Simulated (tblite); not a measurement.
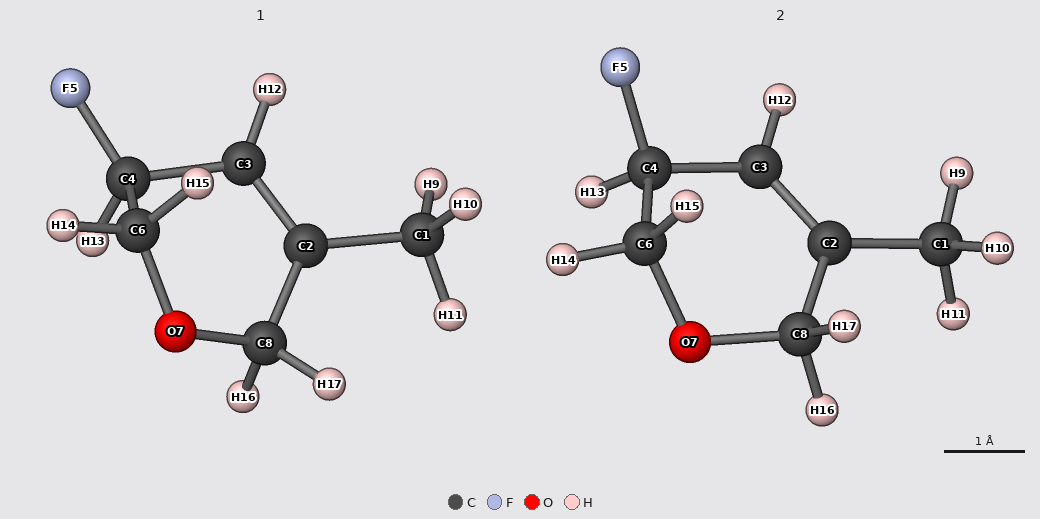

Two geometries of C$_{6}$H$_{9}$FO, drawn at one scale. One is the start of a relaxation, the other its converged end. The picture is a ball-and-stick view, seen at a tilt.

Computed with GFN2-xTB geometry optimisation, gas phase in tblite. 

Question: Which one is relaxed?

Answer: Structure 2 is the relaxed one. Over 76 geometry steps the energy falls by 50.3 kJ/mol. The atom that moves furthest after the best rigid fit is H16 (0.98 Å). Largest moves by element: H 0.98 Å, F 0.65 Å, C 0.32 Å, O 0.31 Å. Among the contacts that change: O7–C8 1.371 → 1.410 Å, C2–C8 1.467 → 1.506 Å, C6–O7 1.370 → 1.404 Å, C4–F5 1.353 → 1.385 Å. Bond angles that change, for instance: O7–C6–H14 114.8° → 106.6°, C3–C4–C6 102.6° → 109.9°, C6–C4–H13 104.4° → 111.0°. Among other motions, torsion angles change about O7–C8 by about 45°, C2–C8 by about 40°, C1–C2 by about 35°. Cost: 0.32 s on 1 thread of Intel(R) Xeon(R) 6975P-C (shared host).
